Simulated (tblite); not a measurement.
**A workflow on CH5NO2Si (SMILES O[Si]1(O)CN1)**

Wanted: the response to a field (IPEA1-xTB), then the polarisability, then the response to a field of CH5NO2Si. Input form: a Python script.

Program for the calculation: tblite 0.8.0.

### Step 1. The molecule

The species is CH5NO2Si (10 atoms), meant as a singlet with charge 0. SMILES: `O[Si]1(O)CN1`. The coordinates come from a GFN2-xTB relaxation. This is one conformer, not always the lowest.

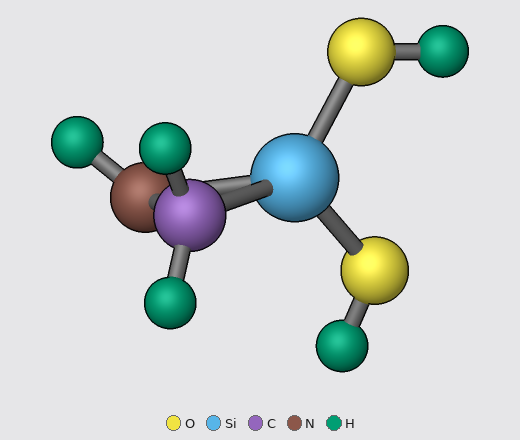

Viewed from a chosen angle; oxygen yellow, silicon blue, carbon purple, nitrogen brown, hydrogen teal.

### Step 2. The response to a field at IPEA1-xTB (run 1)

xtb_job.py

```python
# IPEA1-xTB finite-field polarizability
import json
import numpy as np
from tblite.interface import Calculator
from tblite.library import ffi
from tblite.interface import symbols_to_numbers

geometry = """
O      0.503600     1.906730     0.334140
Si     0.409960     0.338450    -0.057300
O      1.891070    -0.140230    -0.518010
C     -0.912370    -0.755980     0.649220
N     -0.924220    -0.414760    -0.827400
H      1.369350     2.273090     0.498480
H      1.979300    -1.006170    -0.906600
H     -0.837580    -1.824890     0.813810
H     -1.701500    -0.312670     1.242160
H     -1.777610    -0.063570    -1.228490
"""
lines = [l.split() for l in geometry.strip().splitlines()]
symbols = [l[0] for l in lines]
numbers = np.array(symbols_to_numbers(symbols))
positions = np.array([l[1:4] for l in lines], float) / 0.529177210903

def dipole(field):
    calc = Calculator("IPEA1-xTB", numbers, positions, charge=0, uhf=0)
    calc.set("verbosity", 0)
    calc.set("accuracy", 0.1)
    calc.add("electric-field", ffi.new("double[3]", list(field)))
    return calc.singlepoint()

F = 0.0001  # field step, atomic units
sp = dipole([0.0, 0.0, 0.0])
alpha = np.array([(dipole(F * v).get('dipole') - dipole(-F * v).get('dipole')) / (2 * F) for v in np.eye(3)])
print(f"E = {sp.get('energy'):.8f} Eh")
print("polarizability tensor (bohr^3)")
for row in alpha:
    print("".join(f"{v:12.4f}" for v in row))
w = np.linalg.eigvalsh((alpha + alpha.T) / 2)
print("principal values", np.round(w, 3), " isotropic %.3f" % w.mean())
out = {k: np.asarray(sp.get(k)).tolist() for k in ("energy", "gradient", "charges", "dipole", "orbital-energies", "orbital-occupations")}
out.update(symbols=symbols, positions=(positions * 0.529177210903).tolist(), alpha=alpha.tolist())
json.dump(out, open("results.json", "w"))
```

The run is started by

```
$ python xtb_job.py
```

Standard output:

```text
E = -20.54324910 Eh
polarizability tensor (bohr^3)
     42.7726      7.1020     -1.1945
      7.1019     37.3635      0.7818
     -1.1945      0.7817     25.4727
principal values [25.219 32.709 47.681]  isotropic 35.203
```

Run time: 0.14 s. Hardware: 1 thread of Arm Neoverse V2, shared host.

### Step 3. The polarisability at IPEA1-xTB (run 2)

calc.py

```python
"""IPEA1-xTB finite-field polarizability"""
import json
import numpy as np
from tblite.interface import Calculator
from tblite.library import ffi
from tblite.interface import symbols_to_numbers

geometry = """
O      0.503600     1.906730     0.334140
Si     0.409960     0.338450    -0.057300
O      1.891070    -0.140230    -0.518010
C     -0.912370    -0.755980     0.649220
N     -0.924220    -0.414760    -0.827400
H      1.369350     2.273090     0.498480
H      1.979300    -1.006170    -0.906600
H     -0.837580    -1.824890     0.813810
H     -1.701500    -0.312670     1.242160
H     -1.777610    -0.063570    -1.228490
"""
lines = [l.split() for l in geometry.strip().splitlines()]
symbols = [l[0] for l in lines]
numbers = np.array(symbols_to_numbers(symbols))
positions = np.array([l[1:4] for l in lines], float) / 0.529177210903

def dipole(field):
    calc = Calculator("IPEA1-xTB", numbers, positions, charge=0, uhf=0)
    calc.set("verbosity", 0)
    calc.set("accuracy", 0.1)
    calc.add("electric-field", ffi.new("double[3]", list(field)))
    return calc.singlepoint()

F = 0.0005  # field step, atomic units
result = dipole([0.0, 0.0, 0.0])
alpha = np.array([(dipole(F * v).get('dipole') - dipole(-F * v).get('dipole')) / (2 * F) for v in np.eye(3)])
print(f"E = {result.get('energy'):.8f} Eh")
print("polarizability tensor (bohr^3)")
for row in alpha:
    print("".join(f"{v:12.4f}" for v in row))
w = np.linalg.eigvalsh((alpha + alpha.T) / 2)
print("principal values", np.round(w, 3), " isotropic %.3f" % w.mean())
out = {k: np.asarray(result.get(k)).tolist() for k in ("energy", "gradient", "charges", "dipole", "orbital-energies", "orbital-occupations")}
out.update(symbols=symbols, positions=(positions * 0.529177210903).tolist(), alpha=alpha.tolist())
json.dump(out, open("results.json", "w"))
```

The run is started by

```
$ python calc.py
```

Standard output:

```text
E = -20.54324910 Eh
polarizability tensor (bohr^3)
     42.7737      7.1020     -1.1945
      7.1020     37.3639      0.7817
     -1.1945      0.7817     25.4729
principal values [25.219 32.71  47.682]  isotropic 35.204
```

Wall time 0.14 s (1 thread of Arm Neoverse V2, shared host).

### Step 4. The polarisability at IPEA1-xTB (run 3)

job.py

```python
import json
import numpy as np
from tblite.interface import Calculator
from tblite.library import ffi
from tblite.interface import symbols_to_numbers

geometry = """
O      0.503600     1.906730     0.334140
Si     0.409960     0.338450    -0.057300
O      1.891070    -0.140230    -0.518010
C     -0.912370    -0.755980     0.649220
N     -0.924220    -0.414760    -0.827400
H      1.369350     2.273090     0.498480
H      1.979300    -1.006170    -0.906600
H     -0.837580    -1.824890     0.813810
H     -1.701500    -0.312670     1.242160
H     -1.777610    -0.063570    -1.228490
"""
lines = [l.split() for l in geometry.strip().splitlines()]
symbols = [l[0] for l in lines]
numbers = np.array(symbols_to_numbers(symbols))
positions = np.array([l[1:4] for l in lines], float) / 0.52917721

def dipole(field):
    xtb = Calculator("IPEA1-xTB", numbers, positions, charge=0, uhf=0)
    xtb.set("verbosity", 0)
    xtb.set("accuracy", 0.1)
    xtb.add("electric-field", ffi.new("double[3]", list(field)))
    return xtb.singlepoint()

F = 0.002  # field step, atomic units
result = dipole([0.0, 0.0, 0.0])
alpha = np.array([(dipole(F * v).get('dipole') - dipole(-F * v).get('dipole')) / (2 * F) for v in np.eye(3)])
print(f"E = {result.get('energy'):.8f} Eh")
print("polarizability tensor (bohr^3)")
for row in alpha:
    print("".join(f"{v:12.4f}" for v in row))
w = np.linalg.eigvalsh((alpha + alpha.T) / 2)
print("principal values", np.round(w, 3), " isotropic %.3f" % w.mean())
out = {k: np.asarray(result.get(k)).tolist() for k in ("energy", "gradient", "charges", "dipole", "orbital-energies", "orbital-occupations")}
out.update(symbols=symbols, positions=(positions * 0.529177210903).tolist(), alpha=alpha.tolist())
json.dump(out, open("results.json", "w"))
```

The run is started by

```
$ python job.py
```

Standard output:

```text
E = -20.54324910 Eh
polarizability tensor (bohr^3)
     42.7907      7.1033     -1.1955
      7.1040     37.3712      0.7812
     -1.1947      0.7816     25.4755
principal values [25.222 32.718 47.697]  isotropic 35.212
```

Wall time 0.14 s (1 thread of Arm Neoverse V2, shared host).

### Step 5. Results

| quantity | value |
| --- | --- |
| run 1, IPEA1-xTB: total energy | -20.54325 Eh |
| run 1, IPEA1-xTB: dipole moment | 0.76 D |
| run 1, IPEA1-xTB: HOMO energy | -10.16 eV |
| run 1, IPEA1-xTB: LUMO energy | -7.16 eV |
| run 1, IPEA1-xTB: HOMO–LUMO gap | 3.00 eV |
| run 1, IPEA1-xTB: largest force on an atom | 2.014 eV/Å |
| run 1, IPEA1-xTB: mean static polarisability | 35.2 bohr³ |

In words: The largest force (run 1, IPEA1-xTB) is 2.01 eV/Å: the shape isn't a stationary point for this species at this level. The largest force (run 3, IPEA1-xTB) is 2.01 eV/Å: the shape isn't a stationary point for this species at this level. The largest force (run 2, IPEA1-xTB) is 2.01 eV/Å: the shape isn't a stationary point for this species at this level. Mulliken charges (run 2, IPEA1-xTB) run from -0.33 on N5 to +0.29 on Si2. Mulliken charges (run 3, IPEA1-xTB) run from -0.33 on N5 to +0.29 on Si2.
